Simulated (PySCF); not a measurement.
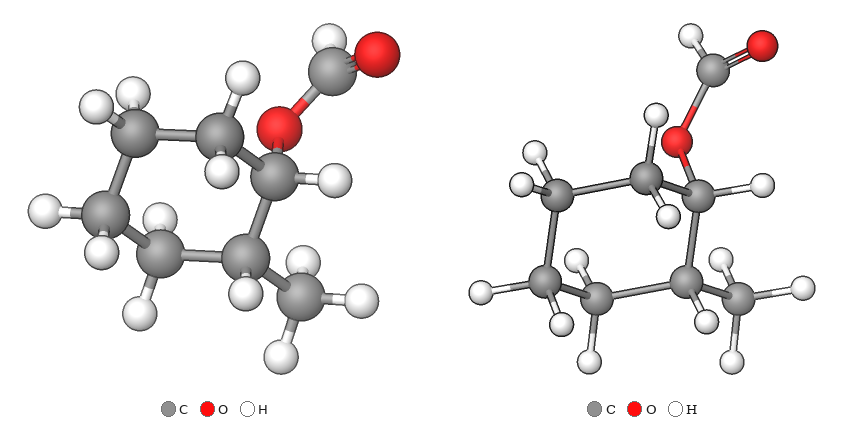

Two views of one molecule.

Computed geometry: PBE0-D3(BJ)/def2-SVP optimisation. No frequency run is at hand to confirm it as a minimum.

> Give the formula.

C₈H₁₄O₂, 24 atoms: 8 carbon, 14 hydrogen and 2 oxygen.

> How many bonds of each kind are drawn?

14 C–H, 7 C–C, 3 C–O.

The parts below concern this one geometry. Atoms keep their numbers from picture to picture.

### Geometry

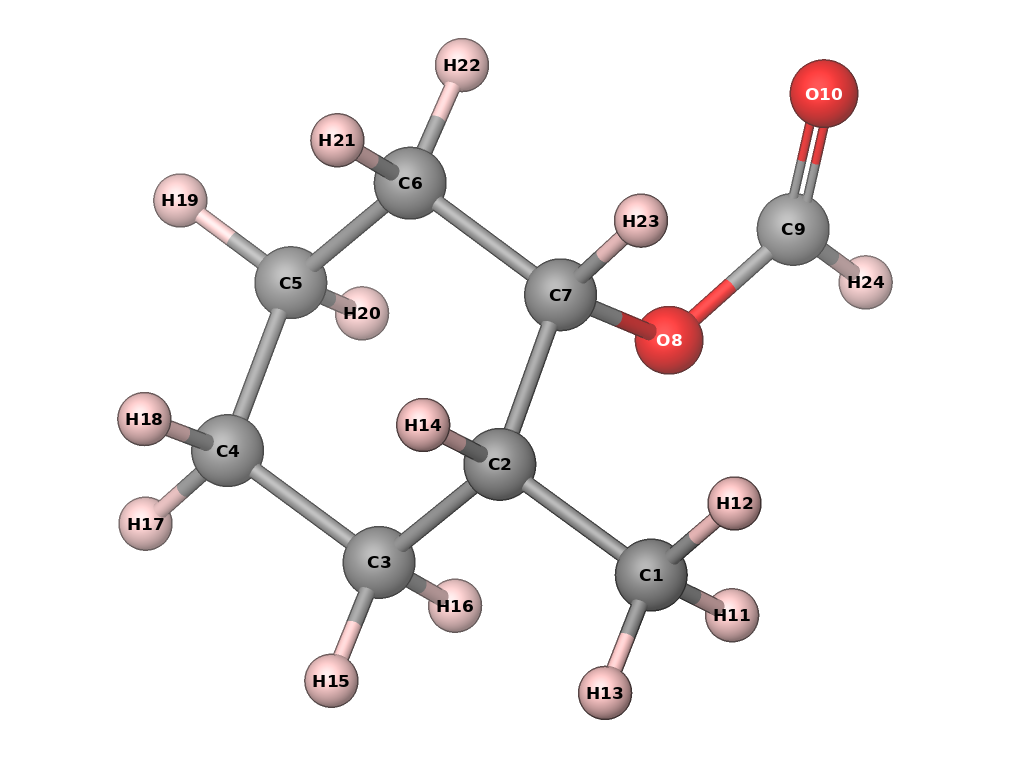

Atoms fade into the background with distance from the viewer. No frequency run is at hand to confirm it as a minimum.

> Find the stereocentres and stereogenic double bonds.

Centres: C2, C7.

> Give the R/S and E/Z labels.

C2: R (priorities C7 > C3 > C1 > H14); C7: S (priorities O8 > C2 > C6 > H23).

### Ring current

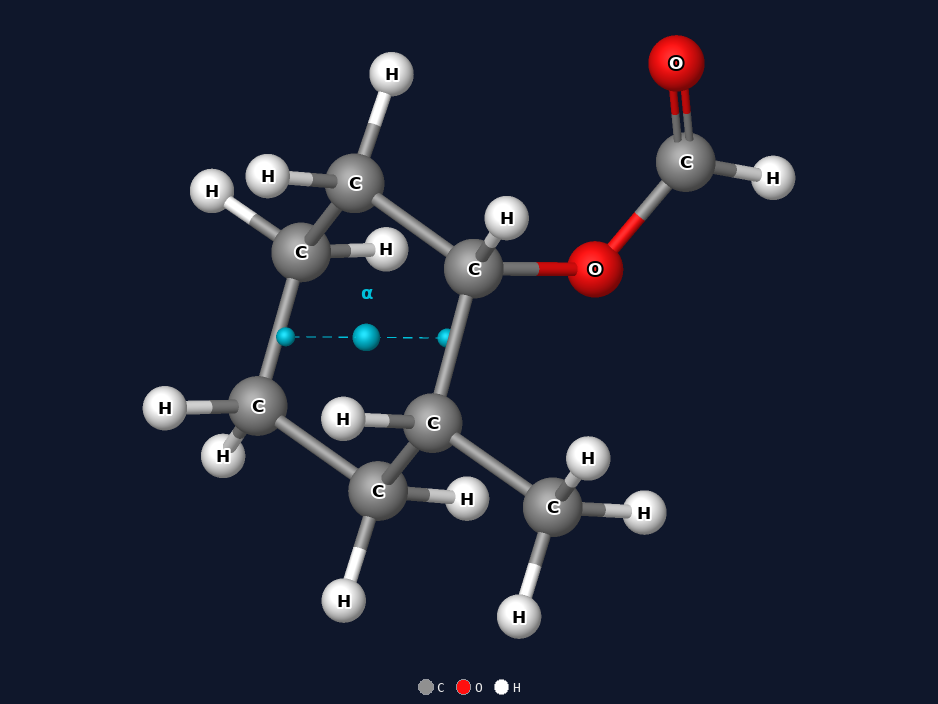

The small points mark where nucleus-independent chemical shifts (NICS) were computed: at the centre of each lettered ring and 1 Å above and below it. No frequency run is at hand to confirm it as a minimum. Method: GIAO PBE0/pcSseg-1 NMR shielding, non-relativistic, IEF-PCM acetone (PySCF 2.14.0).

Give NICS(0), NICS(1) and the out-of-plane component NICS(1)zz for each ring (means of the two sides).

| ring | members | NICS(0) | NICS(1) | NICS(1)zz |
| --- | --- | --- | --- | --- |
| α | C6 | −1.8 | −2.1 | 2.7 |

Values in ppm.

> What do the values say about the ring currents?

Ring α: weak, as in a non-aromatic ring. NICS is one index among several.

### NMR shielding

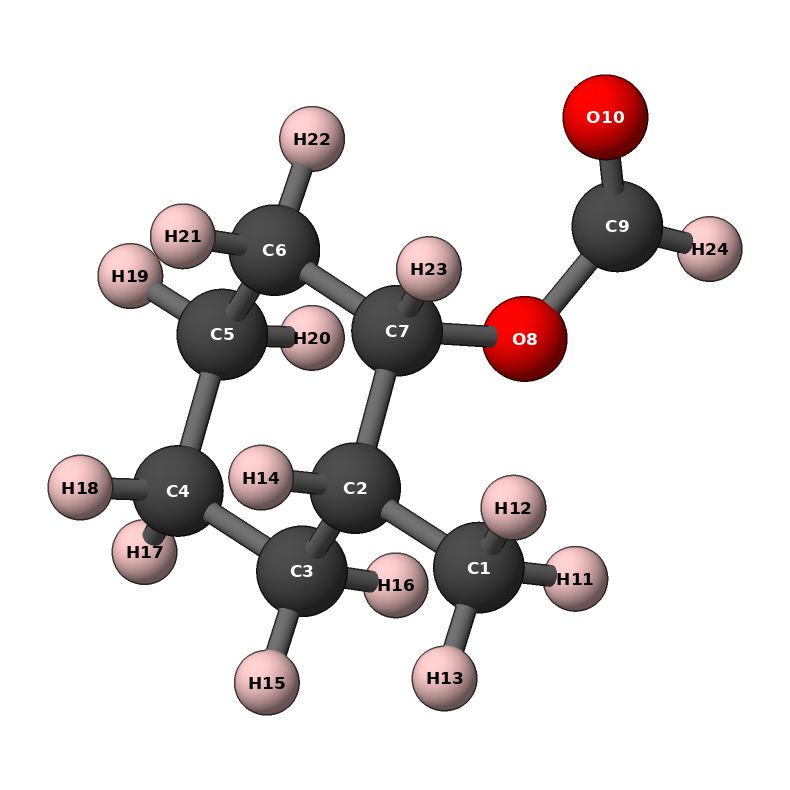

No frequency run is at hand to confirm it as a minimum. Method: GIAO PBE0/pcSseg-1 NMR shielding, non-relativistic, IEF-PCM benzene (PySCF 2.14.0). Principal shieldings σ11 ≤ σ22 ≤ σ33, span Ω = σ33 − σ11, skew κ = 3(σiso − σ22)/Ω.

> Which O atom has the most anisotropic shielding?

O10, with a span of 681 ppm.

Give the shielding tensors of the O atoms.

```json
{"atom": "O8", "σ11": "−85.7", "σ22": "181.3", "σ33": "210.9", "σiso": "102.2", "Ω": "296.6", "κ": "−0.80"}
{"atom": "O10", "σ11": "−378.1", "σ22": "−217.8", "σ33": "302.9", "σiso": "−97.7", "Ω": "680.9", "κ": "0.53"}
```

Shieldings and span in ppm.

### Electronic properties

No frequency run is at hand to confirm it as a minimum. Method: PBE0/pcSseg-1 in benzene (IEF-PCM) (PySCF 2.14.0).

> What is the HOMO energy (Kohn–Sham orbital)?

−8.19 eV.

> What is the HOMO–LUMO gap?

8.42 eV.

> What is the dipole moment?

2.42 D.

Wall time of the runs with 24 atoms in the input: PBE0/pcSseg-1 NMR shielding (2 runs), 88 to 97 s each; PBE0-D3(BJ)/def2-SVP geometry optimisation, 3.8 min. They ran on one thread (processor not recorded). Each time covers all that its run computed.
